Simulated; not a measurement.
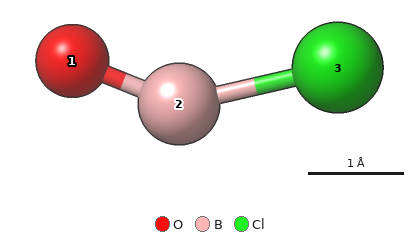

The structure (ball-and-stick view, seen on its broad side; atoms are numbered from 1 in the order of the input). Bond lengths as drawn: B–Cl 1.72 Å and B–O 1.21 Å.

**BClO: single-point calculation**

BClO, computed with MP2/pcseg-1, RHF.

The input:
```yaml
crystal:
  periodic: [false, false, false]
  atoms:
    - {symbol: O, position_ang: [1.983530, -0.280000, 1.458810]}
    - {symbol: B, position_ang: [0.986200, 0.323170, 1.125300]}
    - {symbol: Cl, position_ang: [-0.012950, 1.687730, 1.447510]}
basis:
  gaussian: {orbitals: pcseg-1.json}
correlation: {method: mp2, frozen_orbitals: {B: 1, Cl: 5, O: 1}}
```

Launched with:
```bash
dft run job.yaml --threads 1 --pin off --max-ram 2610MiB --events-out events.jsonl --progress --plain --runs-dir runs
```

The program's output:
```
Functional definition: HF
  name "HF"
  exchange = exact_x
  correlation = 0
446 factors; integrals over basis functions are off by at most 8.1e-4 eV
mean field evaluation 1: about -15208.4967 eV, gradient 4.3e1 eV
mean field evaluation 2: about -15208.5050 eV, gradient 4.3e1 eV
mean field evaluation 4: about -15212.3780 eV, gradient 2.5e0 eV
mean field evaluation 8: about -15212.4173 eV, gradient 9.2e-4 eV
mean field -15212.41727225 eV, -559.0460234085 hartree, gradient 3.2e-6 eV, S^2 0.000000; 0 other end points of the search recorded, 0 dependent functions left out
7 core orbitals not correlated: weight in the atoms' cores, before any rotation towards them, 1.000 or more for the frozen orbitals, at most 0.000 for the correlated occupied ones
reference -15212.41727225 eV, -559.0460234085 hartree; 8, 8 occupied and 31, 31 virtual orbitals, 446 factors
second order -10.75028416 eV of doubles, -0.00000000 eV of singles
Total energy: -15223.16755641 eV, -559.4410890646 hartree
```

Results in brief:

```csv
quantity,value
outcome,converged
total energy,−559.441089 hartree
SCF energy,−559.046023 hartree
MP2 energy,−559.441089 hartree
correlation energy,−0.395066 hartree
basis functions,46
SCF solution under orbital rotations,stable
hardware,"1 thread of Intel Xeon @ 2.50GHz (Skylake/Cascade Lake), 189 GiB of memory available, shared host"
wall time,0.71 s
peak memory,0.084 GiB
```
